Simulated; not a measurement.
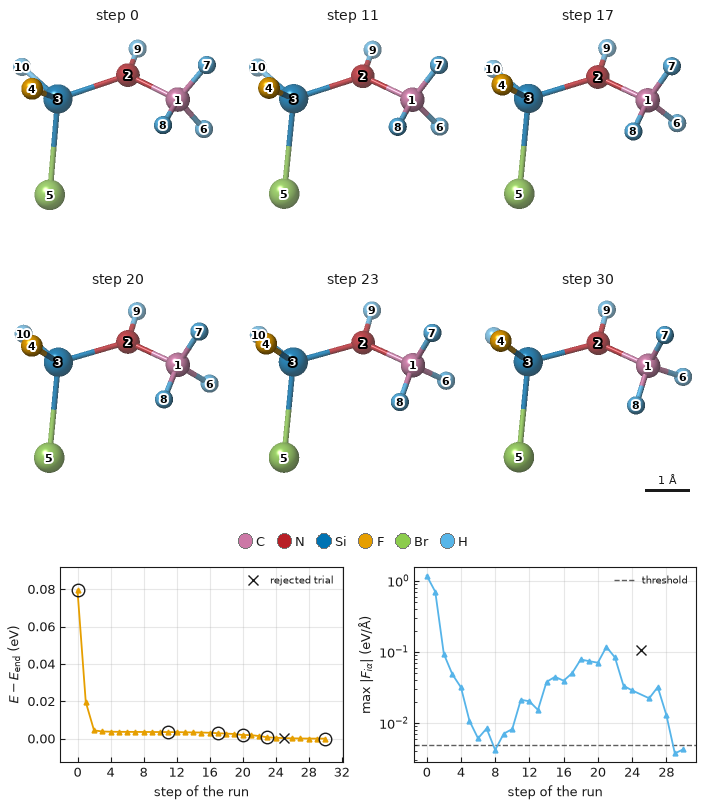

Frames of a relaxation of CH₅BrFNSi, marked on the history of the run. The picture is a ball-and-stick view, seen at a tilt.

The start comes from PBE-D4/def2-SVP.

These are results of an electronic-structure code, RKS PBE0-D4/def2-TZVP, not measurements.

Input file:
```yaml
crystal:
  periodic: [false, false, false]
  atoms:
    - {symbol: C, position_ang: [-1.192531, 0.138592, -0.761560]}
    - {symbol: N, position_ang: [-0.132497, -0.655362, -0.158419]}
    - {symbol: Si, position_ang: [1.116267, -0.073500, 0.856067]}
    - {symbol: F, position_ang: [0.509880, 0.476564, 2.271606]}
    - {symbol: Br, position_ang: [2.163621, 1.716798, 0.004120]}
    - {symbol: H, position_ang: [-0.991817, 0.401132, -1.825285]}
    - {symbol: H, position_ang: [-2.170181, -0.387496, -0.714894]}
    - {symbol: H, position_ang: [-1.311137, 1.090392, -0.206682]}
    - {symbol: H, position_ang: [0.006396, -1.579971, -0.572852]}
    - {symbol: H, position_ang: [2.085000, -1.178349, 1.110798]}
basis:
  gaussian: {orbitals: def2-TZVP}
hamiltonian: {xc: pbe0, dispersion: d4}
relax: {f_tol: 0.005, max_steps: 150}
```

Command:
```bash
dft run in.yaml --threads 4 --pin off --events-out ev --progress --plain --max-ram 10444MiB
```

What happens along the run?

The energy falls by 0.079 eV in 29 accepted moves (30 points after the start). The largest force component goes from 1.2 to 0.0043 eV/Å. The line search rejected the trial step at point 25 of the run, counted from 0. The forces were under the threshold at step 8 (counted from 0), but the run went on from there. The atom that moves furthest after the best rigid fit is H8 (0.55 Å). By element the largest moves are H 0.55 Å, Br 0.37 Å, F 0.29 Å, N 0.12 Å, C 0.07 Å, Si 0.03 Å. Among the contacts that change: Si3–F4 1.635 → 1.594 Å, Si3–Br5 2.242 → 2.213 Å, N2–Si3 1.711 → 1.682 Å, C1–H6 1.114 → 1.093 Å. Bond angles that change, for instance: N2–Si3–F4 110.9° → 114.1°, N2–Si3–Br5 112.8° → 110.4°, F4–Si3–H10 110.0° → 107.9°. Among other motions, groups turn about C1–N2 by about 20°. From step 0 to 11: H7 moves most (0.08 Å), energy −0.076 eV. From step 11 to 17: H8 moves most (0.14 Å), energy −0.001 eV. From step 17 to 20: H8 moves most (0.13 Å), energy −0.001 eV. From step 20 to 23: H8 moves most (0.10 Å), energy −0.001 eV. From step 23 to 30: H8 moves most (0.13 Å), energy −0.001 eV.

```tsv
step	E − E(0), eV	largest force component, eV/Å	note
0	0.0000	1.1841	
1	-0.0597	0.7025	
2	-0.0749	0.0938	
3	-0.0755	0.0484	
4	-0.0756	0.0318	
5	-0.0757	0.0107	
6	-0.0757	0.0061	
7	-0.0757	0.0084	
8	-0.0757	0.0042	
9	-0.0758	0.0071	
10	-0.0758	0.0083	
11	-0.0758	0.0213	
12	-0.0758	0.0203	
13	-0.0759	0.0153	
14	-0.0760	0.0379	
15	-0.0760	0.0448	
16	-0.0762	0.0394	
17	-0.0764	0.0505	
18	-0.0766	0.0784	
19	-0.0768	0.0742	
21	-0.0774	0.1181	
22	-0.0779	0.0837	
23	-0.0786	0.0335	
24	-0.0789	0.0288	
25	-0.0787	0.1050	rejected
26	-0.0791	0.0223	
27	-0.0792	0.0321	
28	-0.0793	0.0131	
29	-0.0793	0.0037	
30	-0.0793	0.0043
```

Run time: the PBE0-D4/def2-TZVP relaxation behind this (10 atoms in its input) took 2.3 min of wall time on 4 threads of Arm Neoverse V1. The host was shared, and the program was a development build.
